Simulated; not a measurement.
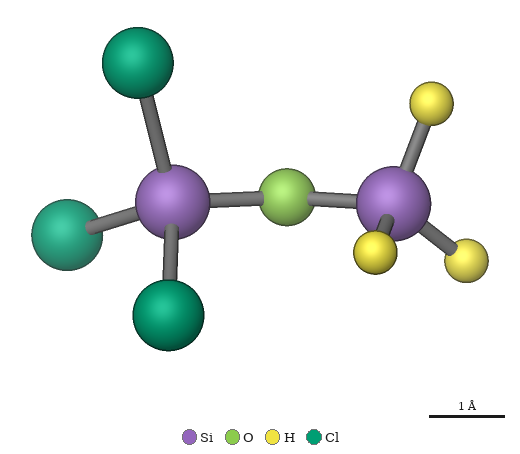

Si$_{2}$H$_{3}$OCl$_{3}$, before the relaxation. The picture is a ball-and-stick view, seen face on.

The run prepares the start of a later molecular dynamics calculation, from a guessed geometry.

Theory: RKS r2SCAN-D4/6-31G.

Input file:
```yaml
crystal:
  periodic: [false, false, false]
  atoms:
    - { symbol: Si, position_ang: [0.0, 0.0, 0.0] }
    - { symbol: O, position_ang: [0.0, 0.0, 1.68] }
    - { symbol: Si, position_ang: [-1.3147, -0.4067, 2.6436] }
    - { symbol: H, position_ang: [-2.239, -1.2403, 1.8804] }
    - { symbol: H, position_ang: [-0.8506, -1.1432, 3.8157] }
    - { symbol: H, position_ang: [-1.9987, 0.8095, 3.0733] }
    - { symbol: Cl, position_ang: [2.0086, 0.0, -0.7093] }
    - { symbol: Cl, position_ang: [-1.0032, 1.7381, -0.7093] }
    - { symbol: Cl, position_ang: [-1.0032, -1.7381, -0.7093] }
basis:
  gaussian: { orbitals: "6-31G" }
hamiltonian:
  xc: r2scan
  dispersion: d4
relax:
  f_tol: 0.02
  max_steps: 40
```

Launched with:
```bash
dft run input.yaml --threads 2 --pin off --max-ram 3072MiB --backend cpu --events-out ev --progress --plain --runs-dir out
```

### Where does the relaxation end?

H4 moves most after the best rigid fit: 0.89 Å. Largest moves by element: H 0.89 Å, O 0.85 Å, Cl 0.85 Å, Si 0.23 Å. Near-neighbour distances that change, for instance: Si1–Si3 2.980 → 3.349 Å, Si1–O2 1.680 → 1.634 Å, Si3–H4 1.460 → 1.497 Å, O2–Si3 1.680 → 1.715 Å. Bond angles that change, for instance: Si1–O2–Si3 125.0° → 179.0°. Over 9 accepted moves (11 points after the start) the energy falls by 9.28 kcal/mol. Largest force component: 1.8 eV/Å at the start, 0.0018 eV/Å at the end. The line search rejected the trial steps at points 6, 8 of the run, counted from 0. Cost: 65 s on 2 threads of Arm Neoverse V2 (shared host), peak memory 0.16 GiB.

History of the run:

| step | E − E(0), kcal/mol | largest force component, eV/Å | note |
| --- | --- | --- | --- |
| 0 | 0.00 | 1.7736 |  |
| 1 | -5.31 | 1.1476 |  |
| 2 | -7.01 | 0.4197 |  |
| 3 | -8.21 | 0.5132 |  |
| 4 | -8.90 | 0.2510 |  |
| 5 | -9.15 | 0.0413 |  |
| 6 | -9.12 | 0.2052 | rejected |
| 7 | -9.23 | 0.1204 |  |
| 8 | -9.19 | 0.0769 | rejected |
| 9 | -9.26 | 0.0281 |  |
| 10 | -9.26 | 0.1059 |  |
| 11 | -9.28 | 0.0018 |  |

Final geometry:

```xyz
9

Si   -0.0893   -0.0278   -0.2135
O    -0.7223   -0.2187    1.2806
Si   -1.4101   -0.4351    2.8371
H    -2.5854   -1.3514    2.6930
H    -0.3607   -1.0366    3.7193
H    -1.8326    0.9106    3.3391
Cl    2.0633    0.0204   -0.1124
Cl   -0.7799    1.8181   -1.0874
Cl   -0.6838   -1.6602   -1.4906
```

After the run, drawn alike:

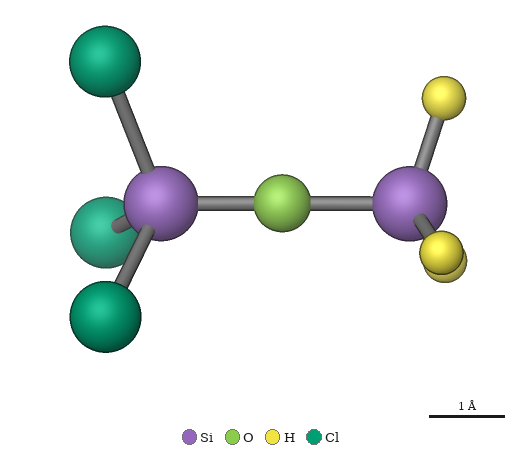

Limits of the set-up: the basis has no polarisation functions, which atoms past neon need.
